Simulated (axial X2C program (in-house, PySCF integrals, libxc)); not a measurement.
# Relativistic diatomic calculation, with input and output: TeSr

System: TeSr, single determinant with Ω = 0.
Method: PBE0, two-component X2C with atomic mean-field Coulomb and Gaunt terms, Te dyall-cv3z, Sr dyall-cv3z (cores contracted) (axial X2C program (in-house, PySCF integrals, libxc)).

Summary:

- outcome: converged
- bond length rₑ: 2.786 Å
- ωₑ: 220.9 cm⁻¹
- energy at the minimum: −9968.49062 hartree
- depth below the fragments: 2.56 eV
- hardware: 1 thread of Intel Xeon @ 2.60GHz (Ice Lake), 24 GiB of memory available, shared host
- wall time: 11 s
- peak memory: 0.66 GiB

Notes:

To bear in mind: 5 of the 10 points asked for were kept.

Input file:
```
{"zs": [52, 38], "q": 0, "bas": ["dyall-cv3z", "dyall-cv3z"], "levels": ["PBE0", "HF", "r2SCAN0"], "cc": true, "r0": 2.85, "thr": -1.0, "nmax": 90, "npts": 10, "nst": 2, "ntry": 6}
```

The line is the task of a batch: nuclear charges, charge, bases, the levels to run, a first guess of the distance and further settings. This report covers PBE0 with spin-orbit coupling. The log is that of the reference distance 2.794 Å.

The run was one of a batch that the task file lists, launched with:
```bash
python <driver script> task.json out
```

Log:
```
two-component X2C + atomic mean field  PBE0
basis functions 257  fitting functions 1313  grid points 5804
iter        total energy     max residual
   1      -9967.242568671     8.96e+00
   2      -9968.362053385     7.74e-01
   3      -9968.481748909     2.18e-01
   4      -9968.486390696     7.76e-02
   5      -9968.489026381     7.01e-02
   6      -9968.490045113     2.34e-02
   7      -9968.490506993     2.74e-02
   8      -9968.490605419     7.93e-03
   9      -9968.490611740     6.37e-04
  10      -9968.490612162     6.34e-04
  11      -9968.490612262     1.26e-04
  12      -9968.490612267     2.09e-05
  13      -9968.490612268     1.45e-05
converged
one-electron -14461.99544655  Coulomb 4407.56077871  exact exchange -69.67856181  xc functional -213.25113206  nuclear repulsion 374.24988145  atomic mean-field constant -5.37613201
```

The points of the curve:

```tsv
R (Å)	E (hartree)	dipole (D; origin at the first atom, positive when the second is positive)	highest filled (eV)	lowest empty (eV)
2.626	−9968.485287	10.33	−4.61	−2.23
2.710	−9968.489532	10.68	−4.51	−2.33
2.794	−9968.490612	10.98	−4.43	−2.43
2.892	−9968.488900	11.23	−4.36	−2.54
2.990	−9968.484932	11.40	−4.31	−2.65
```

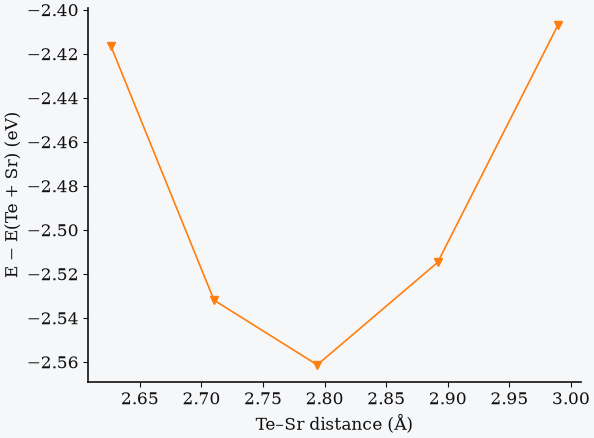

Figure 1. Energy at 5 bond lengths, for one set of occupations held fixed; the line joins the points. A polynomial of degree 3 through 5 points gives rₑ = 2.786 Å, ωₑ = 220.9 cm⁻¹ and Bₑ = 0.04143 cm⁻¹. The minimum lies 2.56 eV below Te + Sr, each computed as one determinant at the same level.

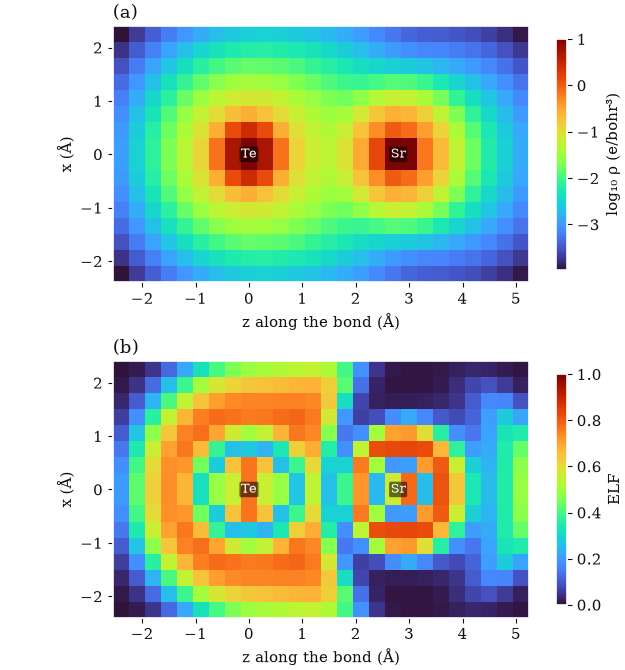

Figure 2. (a) electron density on a logarithmic scale; (b) electron localisation function, in a plane that holds the axis, at 2.79 Å, on points 0.3 Å apart (one half computed, the other mirrored); the structure near the nuclei is finer than these points.

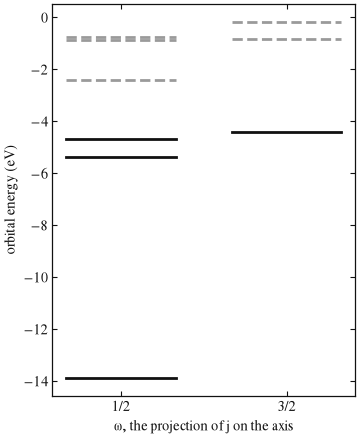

Figure 3. Orbital energies near the frontier at 2.79 Å, filled (solid) and empty (dashed); the Kramers partners at −ω are degenerate and not drawn. The highest filled spinor (3/2; 77 % Te p, 15 % Sr d) lies at −4.43 eV, the lowest empty one (1/2; 56 % Sr s, 25 % Sr p) at −2.43 eV.
